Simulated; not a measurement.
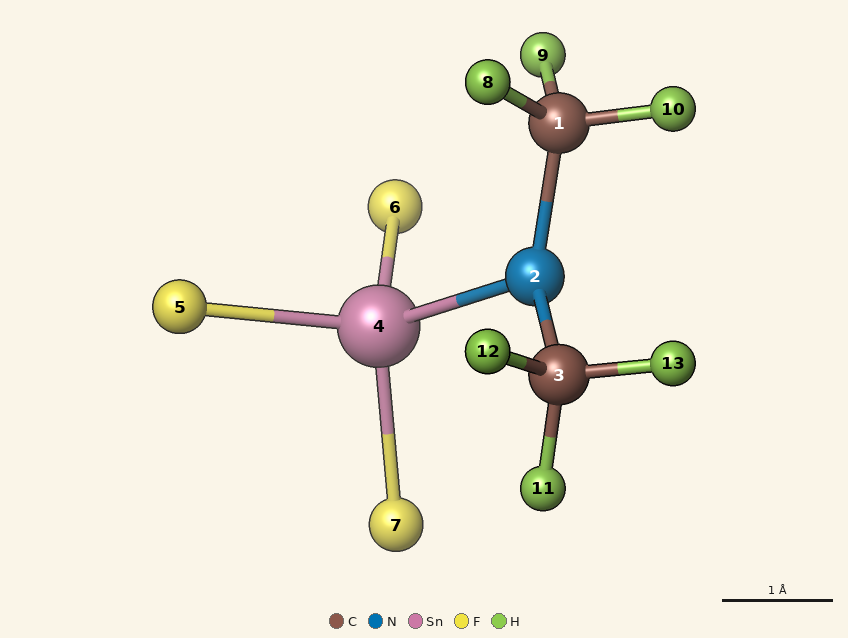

Orthographic view. Atoms fade into the background with distance from the viewer. The computed structure is the end point of a PBE0-D4/def2-TZVP optimisation.

Write a Z-matrix (Å, degrees) in the order of the atom numbers, with these reference atoms: 2 to 1; 3 to 2, 1; 4 to 2, 3, 1; 5 to 4, 2, 3; 6 to 4, 5, 2; 7 to 4, 6, 5; 8 to 1, 2, 3; 9 to 1, 8, 2; 10 to 1, 9, 8; 11 to 3, 2, 1; 12 to 3, 11, 2; 13 to 3, 11, 12.

```
C  
N    1   1.451
C    2   1.451   1   114.0
Sn   2   1.978   3   118.2   1  -145.6
F    4   1.901   2   118.9   3    71.8
F    4   1.893   5   104.5   2  -123.1
F    4   1.893   6   108.4   5   110.9
H    1   1.099   2   113.3   3   -59.6
H    1   1.092   8   108.6   2   123.5
H    1   1.096   9   107.4   8  -116.4
H    3   1.092   2   110.7   1  -178.0
H    3   1.099  11   108.6   2   125.0
H    3   1.096  11   107.4  12   116.4
```

Run time: the PBE0-D4/def2-TZVP relaxation behind this (13 atoms in its input) took 23 s on one NVIDIA H100 GPU, with 2 threads of AMD EPYC 7R13. The host and GPU were shared, and the program was a development build.
